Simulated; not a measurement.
**Single-point calculation, with input and output: Au3S**

System: Au3S (Pm-3m, 8 atoms in the cell).
Method: DFT PBE, scalar-relativistic, plane waves, PAW, no spin polarisation.

The structure was made by swapping elements on the sites of another compound; it need not be a known phase. It belongs to a series of runs on one base structure; here: Cu3Au (L1_2) type (Pm-3m, No. 221); cell x2.

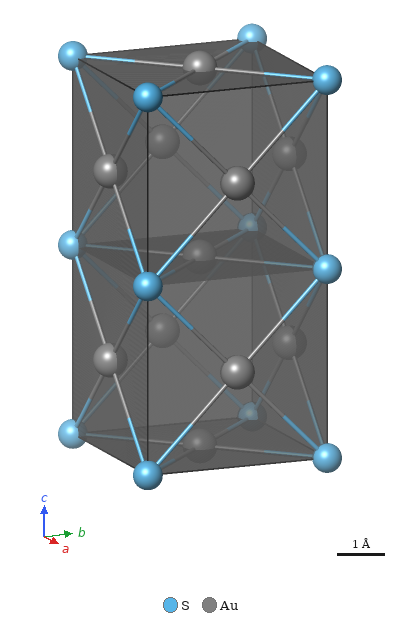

The input geometry (polyhedral view of the cell of the calculation, seen slightly off an axis; polyhedra are completed across the faces of the cell).

## Input file
```yaml
crystal:
  lattice:
    - [0.0, 4.1504313247, 0.0]
    - [0.0, 0.0, 4.1504313247]
    - [8.3008626494, 0.0, 0.0]
  atoms:
    - { symbol: S, position: [0.0, 0.0, 0.5] }
    - { symbol: S, position: [0.0, 0.0, 0.0] }
    - { symbol: Au, position: [0.5, 0.5, 0.5] }
    - { symbol: Au, position: [0.5, 0.5, 0.0] }
    - { symbol: Au, position: [0.0, 0.5, 0.25] }
    - { symbol: Au, position: [0.0, 0.5, 0.75] }
    - { symbol: Au, position: [0.5, 0.0, 0.25] }
    - { symbol: Au, position: [0.5, 0.0, 0.75] }
basis:
  ecutwfc: 420
kpoints:
  mp_grid: { grid: [6, 6, 4] }
hamiltonian:
  xc: pbe
scf:
  occupations: { method: gaussian, width: 0.1 }
output:
  forces: true
  stress: true
  eigenvalues: true
```

Launched with:
```bash
dft run input.yaml --threads 1 --pin off --max-ram 2560MiB --backend cpu --events-out ev --progress --plain --runs-dir out
```

## Log
```
Engine: dft, x86_64-unknown-linux-gnu
Pseudopotentials: kind: paw
Pseudopotential: S, paw, valence charge 6, recommended cutoff 420 eV (normal), S.paw
Pseudopotential: Au, paw, valence charge 19, recommended cutoff 420 eV (normal), Au.paw
Functional definition: PBE
  parameter kappa = 0.804
  parameter beta = 0.06672455060314922
  exchange = pbe_x(kappa = kappa, mu = beta*pi^2/3)
  correlation = pbe_c(beta = beta)
Crystal: 8 atoms, lattice volume = 142.991 Å³
Basis set: ecut = 420 eV, 2771 PW (Γ), exchange–correlation on 60×60×120 points (8 copies of the dense FFT grid, shifted against one another)
Bands: 76, of which v1, the nominal top of the filled ones, is band 63 counted from 1 (62 counted from 0)
Symmetry: 32 space group operations
Space group: Pm-3m (ITA 221), of the structure as read, at distance tolerance 5.2e-5 Å
k-points: 30 of 144
Non-local potential: S, projectors of the file, l = 0: 2, l = 1: 2, l = 2: 2
Non-local potential: Au, projectors of the file, l = 0: 3, l = 1: 2, l = 2: 2, l = 3: 1
PAW form: soft (Blöchl's): semilocal exchange-correlation on the pseudo side does not see the compensation charge
PAW one-centre angular grid: S, 110 points (default); XC on 64 Gauss nodes
PAW one-centre angular grid: Au, 590 points (default); XC on 64 Gauss nodes
Initial density: superposition of atomic densities (neutral atoms: chi_scale 0, normalization atom), corrected by the library's trained network
Initial wavefunctions: pseudopotential atomic-orbital guess
Functional: x = pbe(κ = 0.804, μ = 0.2195149727645171), c = pbe(β = 0.06672455060314922)
SCF iter   1: F=—  HF=-80697.441827 eV  |F-HF|=—  |Δ(HF+E_count)|=         —  Δρ=3.27e-3  dr2=2.41e-2  ethr=1.77e-3  ⟨swp⟩=5.0  Hψ=7685  notcnv=0  defer=24
preconditioner: auto → Kerker (q_TF=auto, 2.671 Å⁻¹)  [metal: Δε(μ)=0.042 eV  Ē_g=8.865 eV  σ=0.100 eV  W_gap=0.23  n_scr=46 (ndim 8)  ℏωp=27.4 eV  f_vac=0.000  D(μ)=3.55/eV (n_scr^D=16)]
SCF iter   2: F=—  HF=-80697.442156 eV  |F-HF|=—  |Δ(HF+E_count)|=   3.29e-4  Δρ=1.94e-3  dr2=1.04e-2  ethr=1.91e-5  ⟨swp⟩=1.8  Hψ=2822  notcnv=0  defer=35
SCF iter   3: F=—  HF=-80697.440235 eV  |F-HF|=—  |Δ(HF+E_count)|=   1.92e-3  Δρ=3.77e-4  dr2=4.09e-4  ethr=8.25e-6  ⟨swp⟩=2.2  Hψ=3154  notcnv=0  defer=35
SCF iter   4: F=—  HF=-80697.440143 eV  |F-HF|=—  |Δ(HF+E_count)|=   9.27e-5  Δρ=1.40e-4  dr2=3.78e-5  ethr=3.25e-7  ⟨swp⟩=2.3  Hψ=2988  notcnv=0  defer=35
SCF iter   5: F=—  HF=-80697.440397 eV  |F-HF|=—  |Δ(HF+E_count)|=   2.55e-4  Δρ=3.16e-5  dr2=1.80e-6  ethr=3.00e-8  ⟨swp⟩=2.0  Hψ=3105  notcnv=0  defer=35
SCF iter   6: F=-80697.440397 eV  HF=-80697.440397 eV  |F-HF|=1.41e-8  |Δ(HF+E_count)|=   2.05e-8  Δρ=7.03e-6  dr2=8.06e-8  ethr=7.94e-11  ⟨swp⟩=8.3  Hψ=11713  notcnv=0
SCF 1 converged in 6 iterations: F = -80697.440397 eV  dr2 = 8.06e-8
  greatest PAW one-centre occupation: 1.000 electrons in one spin orbital (limit 2), on the Au atom at site 3 (counted from 0), in its partial waves of l = 0
```

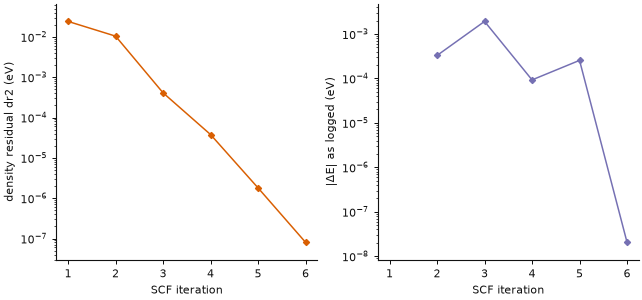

Convergence of the self-consistent field: density residual dr2 and size of the energy change against the SCF iteration. The residual falls at every step.

```
SCF converged after 6 iterations
Free energy (F): -80697.440397 eV
Harris-Foulkes:  -80697.440397 eV  (|F-HF|=1.41e-8)
Internal energy: -80697.421352 eV  (E = F + TS)
E sigma→0 (E₀):  -80697.430875 eV
Entropy (-TS):   -0.019045 eV (-2.381 meV/atom)
Fermi energy:    16.146822 eV
--- Per-component energies (eV) ---
  E_band       = -1562.110002
  E_kinetic    = 3834.197152
  E_local      = -12628.094406  (includes V_loc(G=0)·N_el)
  E_nonlocal   = 509.065871
  E_hartree    = 5362.080460
  E_xc         = -1556.205405
  E_vxc        = -1818.166908  (∫ρ·V_xc dr)
  E_paw        = -59443.338282  (= ΣΔE_a)
  E_vpaw       = -2183.292023  (= ΣTr[D̂ρ^β])
  E_aug_tail   = 0.008351  (compensation charges beyond the density's cutoff)
  E_ewald      = -16775.135093
  E_smearing   = -0.019045  (= −TS)
  E_closure    = 0.000000  (closes the sum)
  Σ components = -80697.440397   (vs F -80697.440397, Δ=0.00e0)
--- Forces (eV/Å), atoms counted from 1 ---
  atom   1  S      0.00000000     0.00000000     0.00000000
  atom   2  S      0.00000000    -0.00000000     0.00000000
  atom   3  Au    -0.00000000    -0.00000000     0.00000000
  atom   4  Au     0.00000000     0.00000000     0.00000000
  atom   5  Au     0.00000000     0.00000000     0.00000000
  atom   6  Au     0.00000000     0.00000000     0.00000000
  atom   7  Au     0.00000000     0.00000000     0.00000000
  atom   8  Au     0.00000000     0.00000000     0.00000000
  max |Σ_I F_I| component: 1.89e-29 eV/Å
--- Stress (GPa, compression-positive) ---
        0.075988       0.000000       0.000000
        0.000000      -0.217297       0.000000
        0.000000       0.000000      -0.217297
  P = ⅓ Tr σ = -0.1195 GPa (-1.195 kbar)
--- Band table (eV; the first three rows and the last of 30) ---
  k-point 0: bands = ["-88.6898", "-88.6892", "-88.6570", "-88.6564", "-88.6509", "-88.6508", "-40.2170", "-40.2035", "-40.2035", "-40.1820", "-40.1759", "-40.1759", "-40.1394", "-40.1394", "-40.1152", "-40.1152", "-40.1144", "-40.0981", "-40.0973", "-40.0774", "-40.0735", "-40.0735", "-40.0699", "-40.0699", "2.5972", "3.1103", "8.6924", "9.1242", "10.6717", "10.7947", "10.7947", "10.8058", "10.8716", "10.8716", "10.9565", "10.9818", "11.1006", "12.1393", "12.3466", "12.3466", "12.5210", "12.6677", "12.8019", "12.9390", "13.0442", "13.0442", "13.0659", "13.0661", "13.0957", "13.0957", "13.1192", "13.1192", "13.4465", "13.9237", "13.9428", "14.0444", "14.1322", "14.5987", "14.9083", "14.9083", "14.9279", "14.9294", "15.8065", "15.8065", "18.2670", "20.7141", "20.7152", "20.8476", "20.8476", "21.1909", "21.2961", "21.2970", "21.2970", "22.3318", "26.7567", "26.8663"]
  k-point 1: bands = ["-88.6897", "-88.6893", "-88.6569", "-88.6565", "-88.6509", "-88.6508", "-40.2131", "-40.2006", "-40.2006", "-40.1891", "-40.1819", "-40.1819", "-40.1338", "-40.1338", "-40.1175", "-40.1175", "-40.1070", "-40.0980", "-40.0975", "-40.0816", "-40.0731", "-40.0731", "-40.0706", "-40.0706", "2.6633", "3.0243", "8.8978", "9.1962", "10.4896", "10.8007", "10.8248", "10.8248", "10.8424", "10.8846", "10.8846", "11.0490", "11.0756", "11.8627", "12.1235", "12.2253", "12.2253", "12.3156", "12.5224", "12.5224", "12.7343", "13.0141", "13.1400", "13.4033", "13.4033", "13.6939", "13.6979", "13.6979", "13.7053", "13.9454", "14.0567", "14.1115", "14.4429", "14.4986", "14.7906", "14.7906", "14.9281", "14.9292", "15.5268", "15.5268", "18.1735", "19.3757", "20.7438", "21.0319", "21.0769", "21.0769", "21.3986", "21.3986", "22.7226", "22.8323", "25.6224", "25.7089"]
  k-point 2: bands = ["-88.6895", "-88.6895", "-88.6567", "-88.6567", "-88.6508", "-88.6508", "-40.2025", "-40.2025", "-40.1925", "-40.1925", "-40.1925", "-40.1925", "-40.1243", "-40.1243", "-40.1243", "-40.1243", "-40.0977", "-40.0977", "-40.0929", "-40.0929", "-40.0719", "-40.0719", "-40.0719", "-40.0719", "2.8341", "2.8341", "9.2307", "9.2307", "10.3900", "10.3900", "10.8775", "10.8775", "10.8775", "10.8775", "10.9386", "10.9386", "11.4090", "11.4090", "12.0401", "12.0401", "12.2177", "12.2177", "12.2177", "12.2177", "12.8813", "12.8813", "13.4926", "13.4926", "13.8408", "13.8408", "13.8408", "13.8408", "13.9299", "13.9299", "14.2299", "14.2299", "14.6724", "14.6724", "14.9286", "14.9286", "14.9492", "14.9492", "14.9492", "14.9492", "18.3339", "18.3339", "20.8427", "20.8427", "21.4112", "21.4112", "21.4112", "21.4112", "24.0144", "24.0144", "24.2666", "24.2666"]
  k-point 29: bands = ["-88.6892", "-88.6892", "-88.6539", "-88.6539", "-88.6539", "-88.6539", "-40.2450", "-40.2450", "-40.1629", "-40.1629", "-40.1629", "-40.1629", "-40.1490", "-40.1490", "-40.1404", "-40.1404", "-40.1017", "-40.1017", "-40.0829", "-40.0829", "-40.0829", "-40.0829", "-40.0468", "-40.0468", "3.3036", "3.3036", "10.0808", "10.0808", "10.0808", "10.0808", "10.6690", "10.6690", "11.0001", "11.0001", "11.5822", "11.5822", "11.5822", "11.5822", "12.1680", "12.1680", "12.1680", "12.1680", "12.3908", "12.3908", "12.6592", "12.6592", "13.1641", "13.1641", "13.3631", "13.3631", "13.3631", "13.3631", "13.5758", "13.5758", "14.2066", "14.2066", "14.2547", "14.2547", "14.7208", "14.7208", "14.8310", "14.8310", "14.8310", "14.8310", "18.6395", "18.6395", "18.6395", "18.6395", "20.8711", "20.8711", "21.1229", "21.1229", "23.3034", "23.3034", "23.3034", "23.3034"]
```

## Summary

| quantity | value |
| --- | --- |
| outcome | converged |
| space group (tolerance 0.01 Å) | Pm-3m (221) |
| electrons treated | 126 |
| free energy | −80697.4404 eV |
| Fermi energy | 16.147 eV |
| gap on the k-point mesh | none (metallic) |
| pressure | −0.12 GPa |
| largest force (length of the vector) | under 0.001 eV/Å |
| hardware | 1 thread of Intel Xeon (Sapphire Rapids), 176 GiB of memory available, shared host |
| wall time | 12 s |
| peak memory | 0.56 GiB |

Spin–orbit coupling is left out, which matters for Au.
